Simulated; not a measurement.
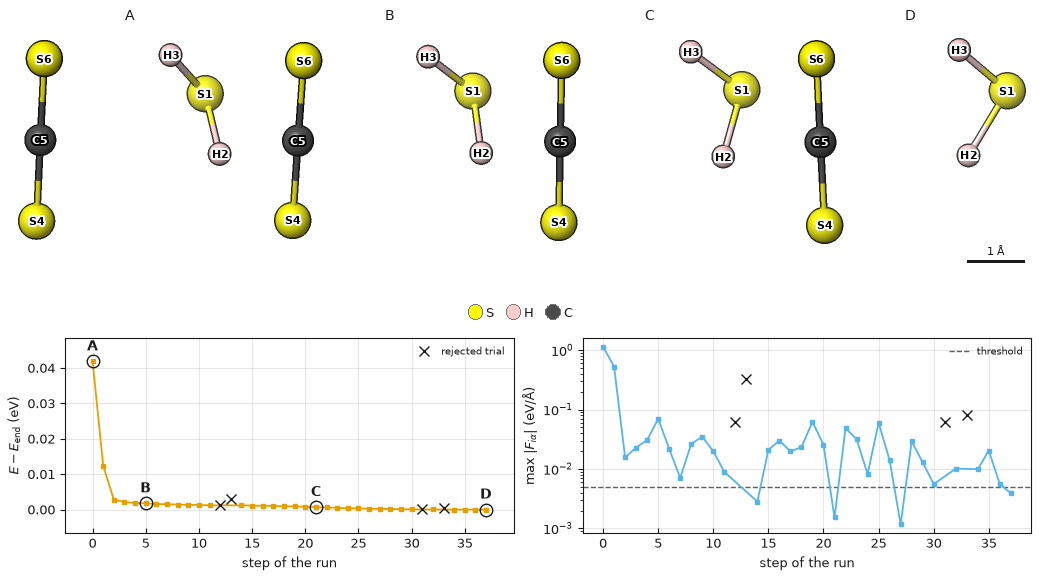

Frames of a relaxation of CH2S3, marked on the history of the run. The picture is a ball-and-stick view, seen at a tilt.

Method: RKS PBE0-D4/def2-TZVP. Set-up: force threshold 0.005 eV/Å; at most 200 steps.

Describe the path.

The atom that moves furthest after the best rigid fit is H2 (0.65 Å). By element the largest moves are H 0.65 Å, S 0.46 Å, C 0.06 Å. Near-neighbour distances that change, for instance: C5–S6 1.572 → 1.548 Å, S1–H2 1.361 → 1.342 Å. The energy falls by 0.042 eV in 33 accepted moves (37 points after the start). The largest force component goes from 1.1 to 0.0039 eV/Å. The line search rejected the trial steps at points 12, 13, 31, 33 of the run, counted from 0. The forces were under the threshold at step 14 (counted from 0), but the run went on from there. Cost: 44 s on 4 threads of Intel Xeon Platinum 8488C, with other jobs on the host. From step 0 to 5: S1 moves most (0.14 Å), energy −0.040 eV. From step 5 to 21: H2 moves most (0.33 Å), energy −0.001 eV. From step 21 to 37: H2 moves most (0.35 Å), energy −0.001 eV.

Limits of the set-up: the start holds two separate molecules, 3.0 Å apart at their closest, whose relative position is a soft coordinate.
